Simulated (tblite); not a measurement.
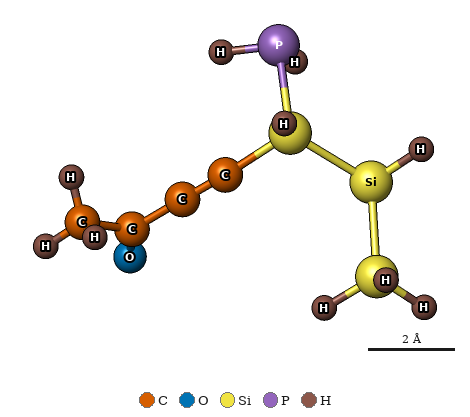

*The input geometry (ball-and-stick view, seen at a tilt).*

C$_{4}$H$_{11}$OPSi$_{3}$: frequency calculation

The run: frequency calculation of C$_{4}$H$_{11}$OPSi$_{3}$. Method and program: GFN2-xTB harmonic vibrations, gas phase (tblite 0.8.0).

It belongs to a series of runs on one base structure; here: SiH2 inserted into a Si-Si bond.

## Input
```
{"job": {"kind": "ir", "xc": "GFN2-xTB", "basis": "xTB"}, "charge": 0, "multiplicity": 1}
C      3.089924     1.256271     2.218890
C      2.779302     0.379398     1.030411
O      3.614992    -0.090878     0.295800
C      1.370009     0.149218     0.857332
C      0.184160    -0.037375     0.696689
Si    -1.611123    -0.471654     0.492549
P     -1.981235    -2.303377     1.760146
Si    -2.078213    -0.749120    -1.782452
Si    -1.427480     1.014916    -3.133541
H      4.162408     1.416592     2.293530
H      2.576967     2.210456     2.112217
H      2.724039     0.778967     3.126659
H     -2.315964     0.608393     1.205334
H     -0.779715    -2.244433     2.442014
H     -1.469272    -3.191549     0.831542
H     -1.467788    -2.015443    -2.222290
H     -3.524185    -1.005794    -1.898381
H     -0.028994     1.378983    -2.909966
H     -2.237293     2.205032    -2.860154
H     -1.585688     0.722077    -4.559365
```

The first line tells a small driver script what to run in tblite; the rest is the geometry in Å.

Launch command:
```bash
OMP_NUM_THREADS=1 python <driver script> task.json out
```

## What the program printed
```
mode    cm-1     km/mol
  1     -17.6      9.54
  2      -7.7      1.35
  3      15.0      5.38
  4      25.0      0.21
  5      32.6      1.93
  6      53.6      0.75
  7      62.3      2.79
  8      95.2      0.13
  9     105.8      0.63
 10     114.6      4.05
 11     157.6      6.09
 12     225.3     15.05
 13     297.3     38.10
 14     312.6     31.18
 15     338.4      6.94
 16     382.2      7.72
 17     438.0     20.88
 18     448.9     12.29
 19     460.0      8.95
 20     493.7     17.94
 21     517.4     17.26
 22     542.9    292.66
 23     563.0    201.84
 24     569.1     43.05
 25     608.6     14.48
 26     610.8     98.00
 27     635.8    297.49
 28     685.1     36.08
 29     727.4     46.78
 30     774.9    565.41
 31     806.4    141.80
 32     816.4    102.78
 33     828.1    146.76
 34     894.3     14.59
 35     982.0     34.33
 36     984.9     27.41
 37    1151.5      7.62
 38    1180.2    328.63
 39    1364.1     29.04
 40    1447.9     12.50
 41    1449.9     10.46
 42    1731.3    426.73
 43    2144.4     24.86
 44    2157.7    294.77
 45    2162.5    270.50
 46    2237.9    361.83
 47    2239.7     65.84
 48    2246.8    264.03
 49    2264.4    274.16
 50    2305.1    181.69
 51    2389.8    129.91
 52    3020.9      8.05
 53    3029.3      4.76
 54    3055.1     16.14
```

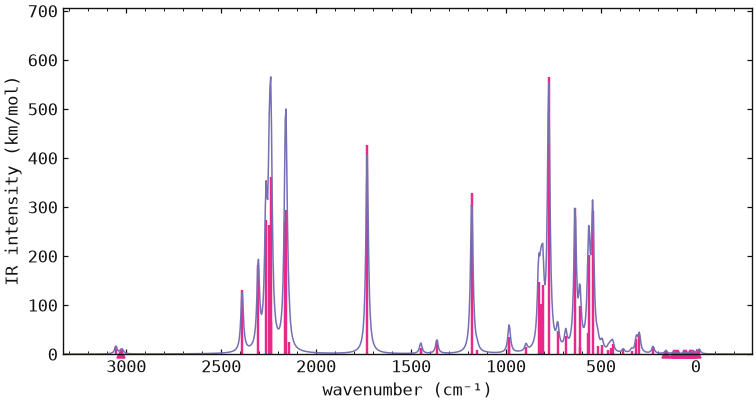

*Harmonic infrared spectrum, unscaled: sticks (degenerate modes added up, dark ones marked on the axis) with a Lorentzian envelope of 16 cm⁻¹ full width, scaled to the tallest stick; imaginary modes are drawn at negative wavenumbers.*

54 modes from 18i to 3055 cm⁻¹, 1 imaginary beyond 8i (18i cm⁻¹): not a clean minimum; so soft a mode can be a shallow saddle, an incomplete relaxation or noise of the force constants. The strongest line is at 775 cm⁻¹ (565 km/mol).

## Results in brief

```csv
quantity,value
outcome,converged
total energy,−703.0342 eV
zero-point energy,76.0300 kcal/mol
hardware,"1 CPU thread, shared host"
wall time,2.4 s
peak memory,0.18 GiB
```

Hardware used: one thread of Arm Neoverse N1. The machine was shared with other jobs.
